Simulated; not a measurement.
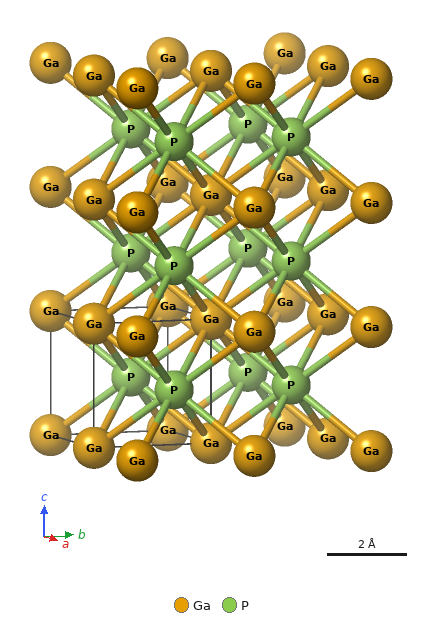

The structure as given in the input (ball-and-stick view of the cell of the calculation, repeated 2 × 2 × 3, seen slightly off an axis). An atom can appear more than once, as a periodic image.

# Wannier-function calculation of GaP

The run: Wannier-function calculation of GaP (Pm-3m, 2 atoms in the cell). Method and program: maximally localised Wannier functions of PBE bands, plane waves, PAW, no spin polarisation.

The structure was built on a prototype by a generator. The geometry comes from this level: r2SCAN. It belongs to a series of runs on one base structure; here: anion p.

### The input
```yaml
crystal:
  lattice:
    - [3.186435077, 0.0, 0.0]
    - [0.0, 3.186435077, 0.0]
    - [0.0, 0.0, 3.186435077]
  atoms:
    - { symbol: Ga, position: [0.0, 0.0, 0.0] }
    - { symbol: P, position: [0.5, 0.5, 0.5] }
kpoints:
  mp_grid: { grid: [6, 6, 6] }
  band_path:
    path:
      - [[0.0, 0.0, 0.0], [6.806139445324e-51, 0.5, 2.518396862887e-36], [0.5, 0.5, 2.518396862887e-36], [0.0, 0.0, 0.0], [0.5, 0.5, 0.5], [6.806139445324e-51, 0.5, 2.518396862887e-36]]
      - [[0.5, 0.5, 0.5], [0.5, 0.5, 2.518396862887e-36]]
    npoints: 10
hamiltonian:
  xc: pbe
scf:
  occupations: { method: fermi_dirac, width: 0.02 }
  n_extra_bands: 6
output:
  forces: false
  stress: false
  eigenvalues: true
  wannier:
    kmesh: [6, 6, 6]
    projections: [{ species: P, l: p, shell: 3 }]
    minimise: true
    write_hr: true
    conv_tol: 1.0e-08
    max_iter: 3000
  write_density: true
  write_potential: true
  elf: true
  volumetric_format: npy
```

### File wannier.win
```
! dft wannier90 interface
! projections by site (counted from 0) and shell: 1 3P
! states of the run's bands (counted from 1): combinations of 6-10
! their least projectability: 0.7651
num_bands = 3
num_wann  = 3
num_iter  = 2000
conv_tol = 1e-8
conv_window = 5
guiding_centres = true
write_hr = true

begin unit_cell_cart
Ang
              3.186435077                      0.0                      0.0
                      0.0              3.186435077                      0.0
                      0.0                      0.0              3.186435077
end unit_cell_cart

begin atoms_frac
Ga                       0.0                      0.0                      0.0
P                        0.5                      0.5                      0.5
end atoms_frac

mp_grid = 6 6 6
```

Command:
```bash
dft run input.yaml --threads 4 --pin off --max-ram 3686MiB --backend cpu --events-out ev --progress --plain --runs-dir out
```

### The program's output
```
scf.n_extra_bands = 6 over 9 filled bands (N_el = 18.0): the run solves 15 bands
Engine: dft, aarch64-unknown-linux-gnu
Pseudopotentials: kind: paw
Pseudopotential: Ga, paw, valence charge 13, recommended cutoff 420 eV (normal), Ga.paw
Pseudopotential: P, paw, valence charge 5, recommended cutoff 420 eV (normal), P.paw
Functional definition: PBE
  parameter kappa = 0.804
  parameter beta = 0.06672455060314922
  exchange = pbe_x(kappa = kappa, mu = beta*pi^2/3)
  correlation = pbe_c(beta = beta)
Crystal: 2 atoms, lattice volume = 32.353 Å³
Basis set: ecut = 420 eV, 619 PW (Γ)
Bands: 15, of which v1, the nominal top of the filled ones, is band 9 counted from 1 (8 counted from 0)
Symmetry: 48 space group operations
Space group: Pm-3m (ITA 221), of the structure as read, at distance tolerance 3.2e-5 Å
k-points: 20 of 216
Non-local potential: Ga, projectors of the file, l = 0: 2, l = 1: 2, l = 2: 3, l = 3: 1
Non-local potential: P, projectors of the file, l = 0: 2, l = 1: 2, l = 2: 2
PAW form: soft (Blöchl's): semilocal exchange-correlation on the pseudo side does not see the compensation charge
PAW one-centre angular grid: Ga, 590 points (default); XC on 64 Gauss nodes
PAW one-centre angular grid: P, 110 points (default); XC on 64 Gauss nodes
Initial density: superposition of atomic densities (neutral atoms: chi_scale 0, normalization atom), corrected by the library's trained network
Initial wavefunctions: pseudopotential atomic-orbital guess
Functional: x = pbe(κ = 0.804, μ = 0.2195149727645171), c = pbe(β = 0.06672455060314922)
SCF iter   1: F=—  HF=-4538.037600 eV  |F-HF|=—  |Δ(HF+E_count)|=         —  Δρ=2.74e-3  dr2=3.85e-3  ethr=1.77e-3  ⟨swp⟩=6.1  Hψ=1834  notcnv=0
preconditioner: auto → none  [insulator: Δε(μ)=0.052 eV  Ē_g=17.277 eV  σ=0.020 eV  W_gap=0.54  n_scr=6 (ndim 8)  ℏωp=27.7 eV  f_vac=0.000  D(μ)=2.79/eV (n_scr^D=32)  ε∞_Penn≈3.6]
SCF iter   2: F=—  HF=-4538.036681 eV  |F-HF|=—  |Δ(HF+E_count)|=   9.19e-4  Δρ=1.85e-3  dr2=7.00e-4  ethr=2.14e-5  ⟨swp⟩=2.8  Hψ=758  notcnv=0  defer=22
SCF iter   3: F=—  HF=-4538.036372 eV  |F-HF|=—  |Δ(HF+E_count)|=   3.09e-4  Δρ=8.40e-4  dr2=7.01e-5  ethr=3.89e-6  ⟨swp⟩=2.0  Hψ=546  notcnv=0  defer=22
SCF iter   4: F=—  HF=-4538.036430 eV  |F-HF|=—  |Δ(HF+E_count)|=   5.87e-5  Δρ=7.98e-5  dr2=1.42e-6  ethr=3.89e-7  ⟨swp⟩=2.2  Hψ=412  notcnv=0  defer=22
SCF iter   5: F=—  HF=-4538.036431 eV  |F-HF|=—  |Δ(HF+E_count)|=   4.09e-7  Δρ=7.35e-5  dr2=8.01e-7  ethr=7.87e-9  ⟨swp⟩=2.0  Hψ=461  notcnv=0  defer=22
SCF iter   6: F=-4538.036430 eV  HF=-4538.036430 eV  |F-HF|=2.30e-8  |Δ(HF+E_count)|=   2.71e-7  Δρ=1.27e-5  dr2=2.54e-8  ethr=5.56e-10  ⟨swp⟩=5.1  Hψ=1237  notcnv=0
SCF 1 converged in 6 iterations: F = -4538.036430 eV  dr2 = 2.54e-8
  greatest PAW one-centre occupation: 0.995 electrons in one spin orbital (limit 2), on the Ga atom at site 0 (counted from 0), in its partial waves of l = 2
NSCF: frozen V_eff on 62 k-points
NSCF: frozen V_eff on 23 k-points
the Wannier pass solved 23 of the 216 points of its mesh, and has the states at the others by symmetry: states obtained by the crystal's operations at points that were solved too leave a residual of 1.85e-13 eV (read by the count's bands and the next), within 4.76e-6 eV
NSCF: frozen V_eff on 23 k-points
the Wannier pass solved 23 of the 216 points of its mesh, and has the states at the others by symmetry: states obtained by the crystal's operations at points that were solved too leave a residual of 1.86e-13 eV (read by the count's bands and the next), within 4.76e-6 eV
SCF converged after 6 iterations
Free energy (F): -4538.036430 eV
Harris-Foulkes:  -4538.036430 eV  (|F-HF|=2.30e-8)
Internal energy: -4538.031961 eV  (E = F + TS)
E sigma→0 (E₀):  -4538.034196 eV
Entropy (-TS):   -0.004469 eV (-2.235 meV/atom)
Fermi energy:    10.426266 eV
--- Per-component energies (eV) ---
  E_band       = -0.917610
  E_kinetic    = 184.402261
  E_local      = -1918.945245  (includes V_loc(G=0)·N_el)
  E_nonlocal   = 457.336623
  E_hartree    = 905.234090
  E_xc         = -130.602409
  E_vxc        = -118.721244  (∫ρ·V_xc dr)
  E_paw        = -2556.176092  (= ΣΔE_a)
  E_vpaw       = -415.463838  (= ΣTr[D̂ρ^β])
  E_aug_tail   = -0.000105  (compensation charges beyond the density's cutoff)
  E_ewald      = -1479.281085
  E_smearing   = -0.004469  (= −TS)
  E_closure    = -0.000000  (closes the sum)
  Σ components = -4538.036430   (vs F -4538.036430, Δ=0.00e0)
--- Band table (eV; the first three rows and the last of 20) ---
  k-point 0: bands = ["-4.2765", "-4.2765", "-4.1211", "-4.1211", "-4.1211", "-3.3585", "9.6493", "9.7310", "9.7310", "9.7310", "14.8950", "14.8950", "21.4275", "21.4275", "21.4275"]
  k-point 1: bands = ["-4.2723", "-4.2471", "-4.1370", "-4.1370", "-4.1193", "-2.9869", "6.5537", "10.0805", "10.0805", "11.3315", "15.2217", "17.0709", "19.5261", "19.5261", "20.2110"]
  k-point 2: bands = ["-4.2640", "-4.1918", "-4.1685", "-4.1685", "-4.1159", "-1.9293", "3.4416", "11.0122", "11.0122", "12.5807", "16.1268", "16.6579", "16.8729", "16.8729", "21.7951"]
  k-point 19: bands = ["-4.2785", "-4.2785", "-4.2785", "-4.0483", "-4.0483", "2.6376", "7.6196", "7.6196", "7.6196", "9.1386", "9.7542", "9.7542", "9.7542", "29.1691", "29.1691"]
Wannier search: line search 1 of at most 3000: gauge-dependent spread (as the search counts it) 0.5805802 Å², largest recent change 3.6e-3 Å² and fall left 4.9e-6 Å² against conv_tol 1.0e-8 Å², 0 stops escaped
```

### File rho_z.tsv
```
# z_ang	rho[e/angstrom^3]
# format = dft-planar-average/11
# lattice	3.186435077	0.000000000	0.000000000
# lattice	0.000000000	3.186435077	0.000000000
# lattice	0.000000000	0.000000000	3.186435077
# sites	2
# site	31	0.000000000	0.000000000	0.000000000
# site	15	1.593217539	1.593217539	1.593217539
0.000000	1.769288e0
0.132768	1.514015e0
0.265536	9.939255e-1
0.398304	5.850438e-1
0.531073	3.871021e-1
0.663841	3.183238e-1
0.796609	3.026217e-1
0.929377	3.061999e-1
1.062145	3.128122e-1
1.194913	3.134080e-1
1.327681	3.077673e-1
1.460449	3.011805e-1
1.593218	2.985959e-1
1.725986	3.011805e-1
1.858754	3.077673e-1
1.991522	3.134080e-1
2.124290	3.128122e-1
2.257058	3.061999e-1
2.389826	3.026217e-1
2.522594	3.183238e-1
2.655363	3.871021e-1
2.788131	5.850438e-1
2.920899	9.939255e-1
3.053667	1.514015e0
```

### File v_z.tsv
```
# z_ang	v_es[eV]	v_tot[eV]
# format = dft-planar-average/11
# xc	pbe
# density_cutoff_ev	1680
# datasets	Ga=:simpson_from_first_knot:soft	P=:simpson_from_first_knot:soft
# lattice	3.186435077	0.000000000	0.000000000
# lattice	0.000000000	3.186435077	0.000000000
# lattice	0.000000000	0.000000000	3.186435077
# sites	2
# site	31	0.000000000	0.000000000	0.000000000
# site	15	1.593217539	1.593217539	1.593217539
0.000000	4.708107e0	-6.488027e0
0.132768	4.801350e0	-6.343753e0
0.265536	5.069696e0	-5.975109e0
0.398304	5.484930e0	-5.442152e0
0.531073	5.991009e0	-4.799442e0
0.663841	6.502360e0	-4.196321e0
0.796609	6.708760e0	-3.980110e0
0.929377	6.129508e0	-4.598856e0
1.062145	4.665710e0	-6.132758e0
1.194913	2.826600e0	-8.099078e0
1.327681	1.207580e0	-9.893818e0
1.460449	1.451772e-1	-1.111100e1
1.593218	-2.172352e-1	-1.153529e1
1.725986	1.451772e-1	-1.111100e1
1.858754	1.207580e0	-9.893818e0
1.991522	2.826600e0	-8.099078e0
2.124290	4.665710e0	-6.132758e0
2.257058	6.129508e0	-4.598856e0
2.389826	6.708760e0	-3.980110e0
2.522594	6.502360e0	-4.196321e0
2.655363	5.991009e0	-4.799442e0
2.788131	5.484930e0	-5.442152e0
2.920899	5.069696e0	-5.975109e0
3.053667	4.801350e0	-6.343753e0
```

### File wannier.spreads.toml
```
omega_i_ang2 = 9.79451393704894
omega_d_ang2 = 0.0000000000000000000000000003152622855242196
omega_od_ang2 = 0.5805746479011102
omega_total_ang2 = 10.375088584950051
least_projectability = 0.7651168393250741
b_vectors_match_mmn = true
n_iter = 7
converged = true
rejected_fitted_steps = 0

[[wannier]]
r = [1.5932175384999983, 1.5932175384999965, 1.5932175384999958]
spread = 3.4583628616157593

[[wannier]]
r = [1.5932175384999958, 1.5932175384999954, 1.5932175384999987]
spread = 3.4583628616538054

[[wannier]]
r = [1.593217538499998, 1.5932175384999987, 1.593217538499997]
spread = 3.4583628616801967

[[curvature_check]]
after_line_search = 7
omega_tilde_before_ang2 = 0.5805746479011102
krylov_steps = 16
lowest_ritz_value_ang2 = 0.6153400211303774
residual_ang2 = 7.732717221422219e-9
settled = true
outcome = "no-negative-curvature"
```

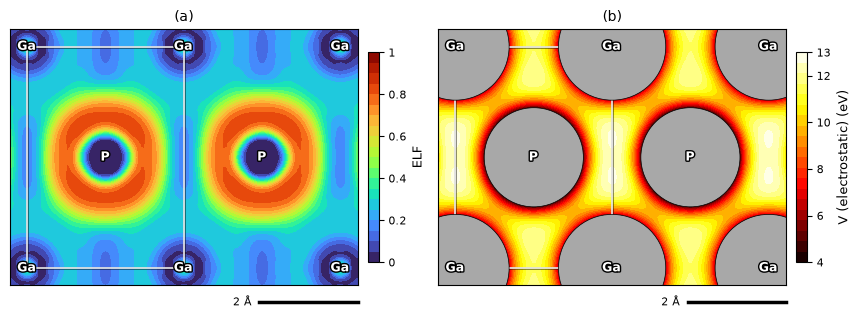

(a) electron localisation function; (b) electrostatic potential (local pseudopotential plus Hartree) felt by an electron on the (11̄0) plane of the conventional cell. Grey discs, where drawn, cover atomic cores. Atoms in the plane: Ga and P. Ga–P (2.76 Å): the ELF peaks at about 0.85 in the valence shell of P, 0.8 Å from its nucleus, and drops to about 0.25 between the two atoms. The strong features right at Ga lie inside the PAW spheres (semicore, d or f shells) and say nothing about bonding. Outside the cores the potential energy rises away from the atoms and is highest about 1.6 Å from the nearest atoms; outside the discs it spans about 8 eV, and its zero is arbitrary. Core electrons are frozen (PAW), so the fields are smoothed inside the atomic spheres.

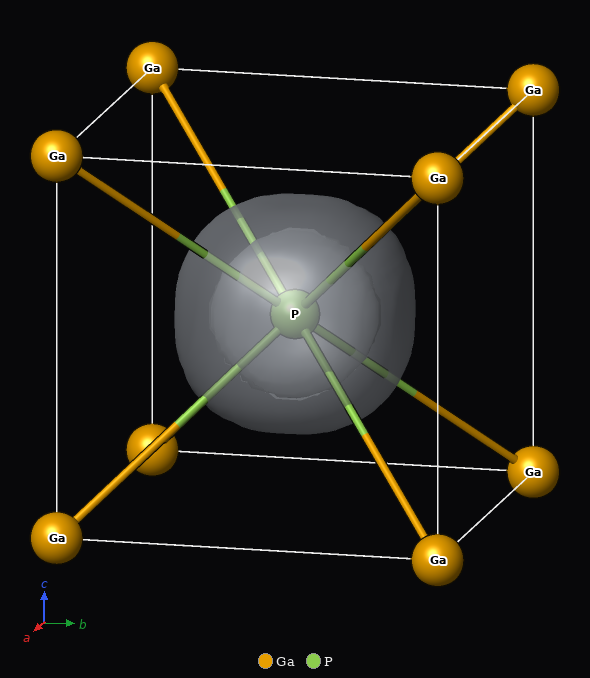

Isosurface of the electron localisation function at 0.75 (grey), seen slightly off an axis. Core shells and regions of very low density are left out. Sticks mark near contacts. The outline is the cell set on symmetry axes. Values along the shortest contacts: Ga–P (2.76 Å): the ELF peaks at about 0.85 in the valence shell of P, 0.8 Å from its nucleus, and drops to about 0.25 between the two atoms.

### Results in brief

| quantity | value |
| --- | --- |
| outcome | converged |
| space group (tolerance 0.01 Å) | Pm-3m (221) |
| electrons treated | 18 |
| free energy | −4538.0364 eV |
| total spread of the Wannier functions | 10.375 Å² |
| Fermi energy | 10.426 eV |
| band gap | none (metallic) |
| hardware | 4 threads of Arm Neoverse V1, 24 GiB of memory available, shared host |
| wall time | 1.2 s (CPU time 3.7 s) |
| peak memory | 0.32 GiB |
